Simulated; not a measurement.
# From LDA to G0W0: AlGaP2 (zincblende [001] superlattice), part 2 of 2

Wanted: the gap of AlGaP2 (zincblende [001] superlattice) with a many-body correction, and the time that it takes.

LDA, then G0W0 on it, plane waves, PAW. Known limits of the many-body steps: finite bands, screening cutoff and k mesh; no spin-orbit coupling in G0W0; d shells not analysed.

So far. Step 2 (Bands along the symmetry lines): Over mesh and path the gap is 1.324 eV, from k = Γ to k = (0.000, 0.000, 0.500). The least direct gap found is 1.341 eV, at k = Γ.

## Step 3: One-shot GW

G0W0 replaces the xc potential by a self-energy built once from the orbitals of the start. Levels are corrected in the window of bands that the input names, at points of the mesh.

This step: G0W0 on LDA, plane waves, PAW.

input.yaml reads:

```yaml
crystal:
  lattice:
    - [3.8303724008, 0.0, 0.0]
    - [0.0, 3.8303724008, 0.0]
    - [0.0, 0.0, 16.2185947148]
  atoms:
    - { symbol: Ga, position: [0.0, 0.0, 0.042932529] }
    - { symbol: P, position: [0.5, 0.0, 0.1256594997] }
    - { symbol: Ga, position: [0.5, 0.5, 0.2083142228] }
    - { symbol: P, position: [0.0, 0.5, 0.2909689459] }
    - { symbol: Ga, position: [0.0, 0.0, 0.3736959166] }
    - { symbol: P, position: [0.5, 0.0, 0.4567228948] }
    - { symbol: Al, position: [0.5, 0.5, 0.5403833102] }
    - { symbol: P, position: [0.0, 0.5, 0.6243133087] }
    - { symbol: Al, position: [0.0, 0.0, 0.7083142228] }
    - { symbol: P, position: [0.5, 0.0, 0.7923151369] }
    - { symbol: Al, position: [0.5, 0.5, 0.8762451354] }
    - { symbol: P, position: [0.0, 0.5, 0.9599055508] }
kpoints:
  mp_grid: { grid: [4, 4, 2] }
hamiltonian:
  xc: lda
scf:
  occupations: { method: fixed }
gw:
  n_empty_bands: 710
  ecut_chi: 120.0
  qp_bands: [v4, c4]
  qp_kpoints: band_edges
  screening: { model: contour_deformation }
```

Launch:

```console
dft run input.yaml --threads 3 --pin off --max-ram 92160MiB --backend cuda --events-out ev --progress --plain --runs-dir out --devices 1 --max-vram 13GiB  # rebuilt from the run's record
```

Numbers of over 12 decimals in the logs are rounded to 6 here.

Output:

```text
GPUs: using 1 of 1 available (devices: 1).
[...]
GPU FFT provider: cuFFT
GPU libraries: cuBLAS 13.8.2, cuFFT 12.4.0, cuSOLVER 12.3.4
Crystal: 12 atoms, lattice volume = 237.955 Å³
Basis set: ecut = 420 eV, 4647 PW (Γ)
Bands: 51, of which v1, the nominal top of the filled ones, is band 39 counted from 1 (38 counted from 0)
Symmetry: 8 space group operations
[...]
k-points: 12 of 32
[...]
GPU buffer pool allocated for 87480 grid points (all kernels)
[...]
SCF iter   1: F=—  HF=-17021.174341 eV  |F-HF|=—  |Δ(HF+E_count)|=         —  Δρ=5.33e-3  dr2=6.49e-2  ethr=1.77e-3  ⟨swp⟩=6.4  Hψ=2353  notcnv=0  defer=111
[...]
SCF iter   8: F=-17021.157969 eV  HF=-17021.157969 eV  |F-HF|=6.98e-9  |Δ(HF+E_count)|=   2.13e-8  Δρ=1.39e-6  dr2=9.85e-9  ethr=1.28e-10  ⟨swp⟩=15.7  Hψ=3118  notcnv=0
SCF 1 converged in 8 iterations: F = -17021.157969 eV  dr2 = 9.85e-9
[...]
NSCF: frozen V_eff on 12 k-points
the band table was solved once the SCF had ended and its energy, with any forces and stress, was formed, with the checks that follow a solve (2589 applications of the Hamiltonian). They found nothing against the state; the energy, forces and stress were not computed again (output.eigenvalues in the input reference)
[...]
G₀W₀ screening: q 1/12
[... further progress lines ...]
SCF converged after 8 iterations
Free energy (F): -17021.157969 eV
[...]
Internal energy: -17021.157969 eV  (E = F + TS)
E sigma→0 (E₀):  -17021.157969 eV
Fermi energy:    6.155881 eV
[...]
--- Band table (eV; the first three rows and the last of 12) ---
  k-point 0: bands = [... 35 lower, 5.2143, 6.1413, 6.1559, 6.1559, 7.4808, 7.8446, 7.9726, 8.1533, ... 8 higher]
  k-point 1: bands = [... 35 lower, 5.6827, 5.6827, 5.9868, 5.9868, 7.4651, 7.7849, 8.1958, 8.2464, ... 8 higher]
  k-point 2: bands = [... 35 lower, 5.3246, 5.4663, 5.4863, 5.9358, 8.2380, 8.6143, 8.7085, 8.8228, ... 8 higher]
  k-point 11: bands = [... 35 lower, 3.3822, 3.4299, 3.4451, 3.4451, 7.8915, 7.8915, 8.2650, 8.2650, ... 8 higher]
--- G₀W₀: contour deformation, 7 samples at zero and on the imaginary axis and 1 off it, 32 q-points, 710 empty bands' worth ---
  eigenvalues of the whole cell's RPA ε∞ on this k-mesh (on a slab, of 1 + 4πα/V) = 9.1383, 11.5622, 11.5622; static W/v taken at q = 0 is 0.081290
  gw.qp_kpoints: band_edges: 7 of 12 stored k-points solved, in 1 pass; an edge of the gap read off the rows below is read off those points alone
    valence top: of the k-points left out ik 4 came nearest to being solved in a further pass, in band 37 (counted from 1, as in the quasiparticle table): it holds the edge there only if its correction is more favourable than any solved in that band by at least 1.025 eV; those differ by 0.155 eV
    conduction bottom: of the k-points left out ik 9 came nearest to being solved in a further pass, in band 40 (counted from 1, as in the quasiparticle table): it holds the edge there only if its correction is more favourable than any solved in that band by at least 0.889 eV; those differ by 0.256 eV
    ik  band        ε_KS         Σx   Σc(E_QP)       V_xc       Z   E_QP_lin       E_QP  E_QP is
     0    36      5.2143   -16.1929     1.6189   -14.1190  0.7576     4.7566     4.7592  root
     0    37      6.1413   -16.4217     1.0721   -14.9577  0.7666     5.7480     5.7494  root
     0    38      6.1559   -16.8057     1.2954   -15.0906  0.7645     5.7344     5.7361  root
     0    39      6.1559   -16.8057     1.2954   -15.0906  0.7645     5.7344     5.7361  root
     0    40      7.4808    -5.8472    -3.8512    -9.9763  0.7886     7.7595     7.7587  root
     0    41      7.8446    -7.2120    -3.9675   -11.5566  0.7862     8.2231     8.2217  root
     0    42      7.9726    -7.1205    -3.9384   -11.4137  0.7877     8.3287     8.3274  root
     0    43      8.1533    -6.8761    -3.9942   -11.2739  0.7844     8.5587     8.5569  root
     1    36      5.6827   -16.0913     1.4508   -14.1808  0.7604     5.2208     5.2231  root
     1    37      5.6827   -16.0913     1.4508   -14.1808  0.7604     5.2208     5.2231  root
     1    38      5.9868   -16.8051     1.3277   -15.0691  0.7642     5.5768     5.5785  root
     1    39      5.9868   -16.8051     1.3277   -15.0691  0.7642     5.5768     5.5785  root
     1    40      7.4651    -5.9797    -3.8638   -10.1498  0.7878     7.7723     7.7714  root
     1    41      7.7849    -6.8111    -3.8815   -10.9959  0.7901     8.0891     8.0881  root
     1    42      8.1958    -7.2389    -4.0734   -11.7020  0.7839     8.5872     8.5855  root
     1    43      8.2464    -6.8158    -4.0711   -11.2840  0.7829     8.6452     8.6435  root
     2    36      5.3246   -16.3693     1.6083   -14.3057  0.7582     4.8668     4.8693  root
     2    37      5.4663   -16.1850     1.3258   -14.4407  0.7623     5.0460     5.0478  root
     2    38      5.4863   -16.2426     1.3086   -14.5232  0.7628     5.0738     5.0755  root
     2    39      5.9358   -16.8027     1.3940   -14.9827  0.7629     5.5080     5.5098  root
     2    40      8.2380    -6.4518    -4.0456   -10.8500  0.7849     8.5919     8.5906  root
     2    41      8.6143    -8.4299    -4.1235   -13.0300  0.7803     9.0934     9.0909  root
     2    42      8.7085    -8.9432    -4.1378   -13.6001  0.7788     9.2305     9.2275  root
     2    43      8.8228    -6.9786    -4.1839   -11.5641  0.7797     9.2263     9.2243  root
     3    36      5.3410   -15.9990     1.3795   -14.1914  0.7610     4.9109     4.9129  root
     3    37      5.4409   -16.1747     1.3107   -14.4577  0.7630     5.0328     5.0345  root
     3    38      5.6322   -16.2459     1.5089   -14.2711  0.7593     5.1639     5.1663  root
     3    39      5.8488   -16.8893     1.4146   -15.0580  0.7630     5.4303     5.4321  root
     3    40      8.3287    -6.3421    -4.0732   -10.7779  0.7834     8.6927     8.6912  root
     3    41      8.4583    -7.0792    -4.0917   -11.5440  0.7844     8.8330     8.8314  root
     3    42      8.7367    -9.0574    -4.1738   -13.7675  0.7778     9.2761     9.2729  root
     3    43      8.9479    -8.5661    -4.1885   -13.2390  0.7762     9.4353     9.4324  root
     5    36      5.1481   -16.1788     1.5065   -14.2221  0.7591     4.6955     4.6979  root
     5    37      5.1507   -16.6107     1.7214   -14.4304  0.7569     4.6892     4.6918  root
     5    38      5.1599   -16.6569     1.6600   -14.5538  0.7587     4.7144     4.7168  root
     5    39      5.1790   -16.2529     1.4602   -14.3514  0.7603     4.7355     4.7377  root
     5    40      8.0660    -8.9530    -3.9725   -13.4394  0.7830     8.5824     8.5798  root
     5    41      8.3807    -8.7537    -4.0493   -13.3071  0.7820     8.8874     8.8847  root
     5    42      9.1872    -8.6933    -4.3709   -13.5810  0.7730     9.7076     9.7040  root
     5    43      9.3994    -7.5436    -4.3879   -12.4064  0.7727     9.8774     9.8744  root
[...]
10    40      7.5046    -6.1108    -3.7184   -10.0873  0.7919     7.7634     7.7627  root
    10    41      7.5046    -6.1108    -3.7184   -10.0873  0.7919     7.7634     7.7627  root
    10    42      7.9487    -7.2481    -3.8329   -11.4745  0.7875     8.3437     8.3422  root
    10    43      8.2636    -7.1104    -3.8850   -11.3795  0.7874     8.6491     8.6476  root
    11    36      3.3822   -15.5315     2.1194   -12.9439  0.7399     2.9097     2.9141  root
    11    37      3.4299   -15.6309     2.2628   -12.8215  0.7358     2.8772     2.8832  root
    11    38      3.4451   -15.3745     2.1481   -12.7037  0.7386     2.9171     2.9224  root
    11    39      3.4451   -15.3745     2.1481   -12.7037  0.7386     2.9171     2.9224  root
    11    40      7.8915    -6.0017    -3.8127   -10.0822  0.7865     8.1600     8.1592  root
    11    41      7.8915    -6.0017    -3.8127   -10.0822  0.7865     8.1600     8.1592  root
    11    42      8.2650    -6.9745    -3.8450   -11.0848  0.7890     8.5310     8.5303  root
    11    43      8.2650    -6.9745    -3.8450   -11.0848  0.7890     8.5310     8.5303  root
```

The job ended after 56 s (1 × NVIDIA H100 80GB HBM3 (shared by 6 runs) with 3 threads of AMD EPYC 7R13 (Zen 3), shared host; peak memory 2.9 GiB; 90 s of CPU time).

This step gave:

```
bands summed                                    : 749
RPA ε∞ on this mesh (eigenvalues)               : 9.138, 11.56, 11.56
plane waves in the screening matrix             : 713
q-points in the mesh                            : 32
G0W0 gap over the corrected points              : 2.009 eV
k of the valence top                            : 0, 0, 0
k of the conduction bottom                      : 0, 0, 0
starting gap on the mesh                        : 1.309 eV
Z at the valence top                            : 0.7666
Z at the conduction bottom                      : 0.7886
least direct G0W0 gap over the corrected points : 2.009 eV
```

Over 7 of 12 irreducible mesh points the G0W0 gap is 2.009 eV, direct, at k = Γ. The LDA gap of this run on the mesh is 1.309 eV. Other states bound it: the two that bound the G0W0 gap lie 1.340 eV apart in LDA, so state for state the correction is 2.009 − 1.340 = +0.669 eV, while gap against gap it is 2.009 − 1.309 = +0.700 eV. The start of this run differs from the step before in mesh (6×6×2 and 4×4×2).

Labels follow the order of the start: v1 is the top filled band, c1 the lowest empty one; levels that stay degenerate share a row, the window can cut a multiplet, doubted levels are not marked in this list, bands outside the window were not corrected, and the list may be a part of the corrected levels. Levels before and after the correction, in eV, zero at the valence-band top of each column:

|  | conduction bottom | valence top |
| --- | --- | --- |
| Kohn-Sham | 1.31 | 0.00 |
| G0W0 | 2.01 | 0.00 |

|  | level | occupation | energy (eV) |
| --- | --- | --- | --- |
| Kohn-Sham | Γ v4 | 2 | -0.942 |
| Kohn-Sham | Γ v3 | 2 | -0.015 |
| Kohn-Sham | Γ v2-v1 | 2 | 0.000 |
| Kohn-Sham | Γ c1 | 0 | 1.325 |
| Kohn-Sham | Γ c2 | 0 | 1.689 |
| Kohn-Sham | Γ c3 | 0 | 1.817 |
| Kohn-Sham | Γ c4 | 0 | 1.997 |
| G0W0 | Γ v4 | 2 | -0.990 |
| G0W0 | Γ v3 | 2 | 0.000 |
| G0W0 | Γ v2-v1 | 2 | -0.013 |
| G0W0 | Γ c1 | 0 | 2.009 |
| G0W0 | Γ c2 | 0 | 2.472 |
| G0W0 | Γ c3 | 0 | 2.578 |
| G0W0 | Γ c4 | 0 | 2.808 |

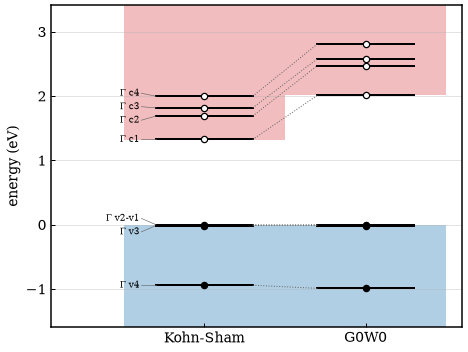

Levels before and after the correction. Shaded: valence and conduction bands. Filled marks are occupied levels, open marks empty ones.

The parts of the quasiparticle energy for the two states that bound the G0W0 gap, in eV on the run's own scale (QP = start + Σx + Σc − Vxc, with Σc at the quasiparticle energy):

| edge | k | band | start | Σx | Σc | Vxc | Z | QP |
| --- | --- | --- | --- | --- | --- | --- | --- | --- |
| valence top | Γ | 37 | 6.141 | −16.422 | 1.072 | −14.958 | 0.767 | 5.749 |
| conduction bottom | Γ | 40 | 7.481 | −5.847 | −3.851 | −9.976 | 0.789 | 7.759 |

## Step 4: Spin-orbit coupling

This run has two-component orbitals with spin-orbit coupling.

This step: DFT, LDA with spin-orbit coupling, plane waves, PAW.

input.yaml, the sections that differ from step 3:

```yaml
kpoints:
  mp_grid: { grid: [6, 6, 2] }
  band_path:
    path:
      - [0.0, 0.0, 0.0]
      - [0.0, 0.5, 0.0]
      - [0.5, 0.5, 0.0]
      - [0.0, 0.0, 0.5]
      - [0.0, 0.5, 0.5]
      - [0.5, 0.5, 0.5]
    npoints: 1
scf:
  occupations: { method: fixed }
  n_extra_bands: 16
magnetization:
  noncollinear: true
  spin_orbit: true
output:
  eigenvalues: true
# crystal, hamiltonian: as in step 3
# gw: removed
```

Output:

```text
[...]
GPUs: using 1 of 1 available (devices: 1).
[...]
non-collinear run that drives no moment, with spin-orbit: no starting moment large enough to seed its density (crystal.atoms[].spin), no starting occupations that ask for one, no magnetisation constraint and no magnetic field, so the semilocal B_xc is pinned to zero
[...]
GPU FFT provider: cuFFT
GPU libraries: cuBLAS 13.8.2, cuFFT 12.4.0, cuSOLVER 12.3.4
Crystal: 12 atoms, lattice volume = 237.955 Å³
Basis set: ecut = 420 eV, 4647 PW (Γ)
Bands: 94, of which v1, the nominal top of the filled ones, is band 78 counted from 1 (77 counted from 0)
Symmetry: 8 space group operations + 8 with time reversal
[...]
k-points: 20 of 72
Projection manifold: j_resolved (fully-relativistic pseudo-atomic orbitals)
[...]
GPU buffer pool allocated for 87480 grid points (all kernels)
[...]
SCF iter   1: F=—  HF=-17023.423596 eV  |F-HF|=—  |Δ(HF+E_count)|=         —  Δρ=4.42e-2  dr2=5.12e0  dr2_m=0.00e0 (ungated)  ethr=3.10e-3  |M|=0.00e0 ∫|m|=0.00e0 μB  |m|>n=0.0e0 m-floor=0.0e0 τ_xc=0.0e0  β_m=0.30  ⟨swp⟩=5.8  Hψ=8665  notcnv=0  defer=212
[...]
spin=Noncollinear: Resta preconditioning applied to the charge; magnetization (m_x, m_y, m_z) channels mix plain (no charge-response kernel on spin).
SCF iter   2: F=—  HF=-17022.462165 eV  |F-HF|=—  |Δ(HF+E_count)|=   9.61e-1  Δρ=3.17e-2  dr2=2.51e0  dr2_m=0.00e0 (ungated)  ethr=3.10e-3  |M|=0.00e0 ∫|m|=0.00e0 μB  |m|>n=0.0e0 m-floor=0.0e0 τ_xc=0.0e0  β_m=0.64  ⟨swp⟩=1.6  Hψ=2416  notcnv=0  defer=215
[...]
SCF iter   9: F=-17021.628059 eV  HF=-17021.628059 eV  |F-HF|=4.80e-8  |Δ(HF+E_count)|=   5.29e-8  Δρ=2.80e-6  dr2=6.67e-8  dr2_m=0.00e0 (ungated)  ethr=1.28e-10  |M|=0.00e0 ∫|m|=0.00e0 μB  |m|>n=0.0e0 m-floor=0.0e0 τ_xc=0.0e0  ⟨swp⟩=16.1  Hψ=8818  notcnv=0
SCF 1 converged in 9 iterations: F = -17021.628059 eV  dr2 = 6.67e-8
[...]
SCF converged after 9 iterations
Magnetization: |M| = 0.0000 μB,  M = (+0.0000, +0.0000, +0.0000) μB
Absolute magnetization: 0.0000 μB (∫|m|)
  site 0: m = (+0.0000, +0.0000, +0.0000) μB, |m| = 0.0000 μB  (R = 0.96 Å)
  site 1: m = (+0.0000, +0.0000, +0.0000) μB, |m| = 0.0000 μB  (R = 0.96 Å)
  site 2: m = (+0.0000, +0.0000, +0.0000) μB, |m| = 0.0000 μB  (R = 0.96 Å)
  site 3: m = (+0.0000, +0.0000, +0.0000) μB, |m| = 0.0000 μB  (R = 0.96 Å)
  site 4: m = (+0.0000, +0.0000, +0.0000) μB, |m| = 0.0000 μB  (R = 0.96 Å)
  site 5: m = (+0.0000, +0.0000, +0.0000) μB, |m| = 0.0000 μB  (R = 0.97 Å)
  site 6: m = (+0.0000, +0.0000, +0.0000) μB, |m| = 0.0000 μB  (R = 0.97 Å)
  site 7: m = (+0.0000, +0.0000, +0.0000) μB, |m| = 0.0000 μB  (R = 0.97 Å)
  site 8: m = (+0.0000, +0.0000, +0.0000) μB, |m| = 0.0000 μB  (R = 0.97 Å)
  site 9: m = (+0.0000, +0.0000, +0.0000) μB, |m| = 0.0000 μB  (R = 0.97 Å)
  site 10: m = (+0.0000, +0.0000, +0.0000) μB, |m| = 0.0000 μB  (R = 0.97 Å)
  site 11: m = (+0.0000, +0.0000, +0.0000) μB, |m| = 0.0000 μB  (R = 0.97 Å)
Free energy (F): -17021.628059 eV
[...]
Internal energy: -17021.628059 eV  (E = F + TS)
E sigma→0 (E₀):  -17021.628059 eV
Fermi energy:    6.166261 eV
[...]
--- Band table (eV; the first three rows and the last of 20) ---
  k-point 0: bands = [... 74 lower, 6.1606, 6.1606, 6.1663, 6.1663, 7.4814, 7.4814, 7.8404, 7.8404, ... 12 higher]
  k-point 1: bands = [... 74 lower, 5.9509, 5.9509, 5.9938, 5.9938, 7.4651, 7.4651, 7.7825, 7.7825, ... 12 higher]
  k-point 2: bands = [... 74 lower, 5.6101, 5.6193, 6.0540, 6.0563, 7.9388, 7.9392, 8.5167, 8.5213, ... 12 higher]
  k-point 19: bands = [... 74 lower, 3.4394, 3.4394, 3.4468, 3.4468, 7.8896, 7.8896, 7.8907, 7.8907, ... 12 higher]
```

Elapsed: 12 s, on 1 × NVIDIA H100 80GB HBM3 (shared by 6 runs) with 3 threads; peak memory 1.1 GiB; 17 s of CPU time.

This step gave:

```yaml
gap: 1.299 eV
valence_top_at: Γ
conduction_bottom_at: Z
least_direct_gap: 1.315 eV
```

Over mesh and listed points the gap is 1.299 eV, from k = Γ to k = (0.000, 0.000, 0.500). The least direct gap found is 1.315 eV, at k = Γ. LDA+SOC against LDA: 1.299 − 1.324 = −0.025 eV, with the same mesh, set of files (read in its fully relativistic form for the spin-orbit run) and cutoff, and both edges at the same k points. The spin-orbit run sees mesh and listed points alone, so its gap is an upper bound: the coupling can move an edge off these points, the more so as this crystal has no centre of inversion, and the change over the zone, its sign included where it is small, is not known.

## Step 5: The runs together

Each gap is the least one over the points named; times are wall times on shared hosts, not benchmarks. A G0W0 time includes the run's own self-consistent start. Runs with listed points see these and the mesh alone, so an edge that moves elsewhere is missed. Rows marked * are further runs, not shown as steps, whose inputs differ from the G0W0 step on the same start in the columns given; solver thresholds can differ too.

| level | mesh | files, cutoff | bands summed, screening | points | gap (eV) | valence top | conduction bottom | least direct gap (eV) | time |
| --- | --- | --- | --- | --- | --- | --- | --- | --- | --- |
| LDA | 6×6×2 | soft_2 PAW, 420 eV | - | mesh and path | 1.324 | Γ | (0.000, 0.000, 0.500) | 1.341 | 8.3 s |
| LDA+SOC | 6×6×2 | soft_2 PAW, 420 eV | - | mesh and listed points | 1.299 | Γ | (0.000, 0.000, 0.500) | 1.315 | 12 s |
| G0W0@LDA* | 4×4×2 | soft_2 PAW, 420 eV | 218, 48 eV | 7 of 12 irreducible mesh points | 1.758 | Γ | Γ | 1.758 | 30 s |
| G0W0@LDA | 4×4×2 | soft_2 PAW, 420 eV | 749, 120 eV | 7 of 12 irreducible mesh points | 2.009 | Γ | Γ | 2.009 | 56 s |

## Step 6: Results

```yaml
lda_gap_over_mesh_and_path: 1.324 eV, from k = Γ to k = (0.000, 0.000, 0.500)
g0w0_lda_gap_over_7_of_12_irreducible_mesh_points: 2.009 eV, direct, at k = Γ
lda_soc_gap_over_mesh_and_listed_points: 1.299 eV
gw_settings: 4×4×2 mesh, 710 empty bands, screening to 120 eV
known_limits: finite bands, screening cutoff and k mesh; no spin-orbit coupling in G0W0; d shells not analysed
```

Over 7 of 12 irreducible mesh points the G0W0 gap is 2.009 eV, direct, at k = Γ. The LDA gap of this run on the mesh is 1.309 eV. Other states bound it: the two that bound the G0W0 gap lie 1.340 eV apart in LDA, so state for state the correction is 2.009 − 1.340 = +0.669 eV, while gap against gap it is 2.009 − 1.309 = +0.700 eV. The valence state moves by 5.749 − 6.141 = −0.392 eV and the conduction state by 7.759 − 7.481 = +0.278 eV, on the run's own scale; with 218 bands the edge states move by +0.099 and +0.518 eV, so the split between the edges depends on the bands and cutoff. Both edges that LDA shows over mesh and path lie at k points where levels were corrected. G0W0 has the conduction bottom at another k point than that. Levels at other points were not corrected, so a lower G0W0 gap elsewhere in the zone is not ruled out. From 218 bands and 48 eV to 749 bands and 120 eV the gap moves by 2.009 − 1.758 = +0.251 eV; bands and screening cutoff rise together, so their parts are not told apart. Two runs can't test a law of convergence, so the limit is not known. LDA+SOC against LDA: 1.299 − 1.324 = −0.025 eV, with the same mesh, set of files (read in its fully relativistic form for the spin-orbit run) and cutoff, and both edges at the same k points. The spin-orbit run sees mesh and listed points alone, so its gap is an upper bound: the coupling can move an edge off these points, the more so as this crystal has no centre of inversion, and the change over the zone, its sign included where it is small, is not known. What spin-orbit coupling does to the G0W0 levels was not computed, so no sum with the G0W0 gap is formed. The G0W0 runs are scalar-relativistic. One-shot GW is known to converge slowly in bands for compounds with shallow d shells. The cell holds Ga; the filling of the d shell and its place against the gap were not analysed here. No pair of G0W0 runs that differ in the mesh alone is shown (4×4×2 is a supercell whose nearest images lie 15 Å apart), so the error from the mesh is not known here. G0W0 is shown with one set of atomic data (soft_2 PAW), so the error from the files is not known here.

[Paths, hosts, dates, memory and timing lines, banners, echoed tables and standing remarks are left out of the program output.]

[Logs are printed without paths, hosts, clocks, repeated set-up lines and the standing remarks that a program may print on its own settings, such as how far it seeks lower states.]

[Runs of the session that timed out or met a known fault of the program may be left out.]

[Cells called generated may have been cut or substituted from an entry of the Crystallography Open Database or the Materials Project.]

[Hosts, paths, dates, database ids (printed as entryN), source tags and the programs' standing remarks are cut or masked in the printed files.]

[Where an RPA ε∞ is given, it is that of the G0W0 mesh and is not shown converged in it. Names of k-points follow the symmetry that the program found, which can be lower than the space group named. Band edges on a path are those of the sampled points; other points can move an edge, and change direct to indirect where valleys lie close.]

[Hybrid gaps are those of their k-mesh and are not shown converged in it.]
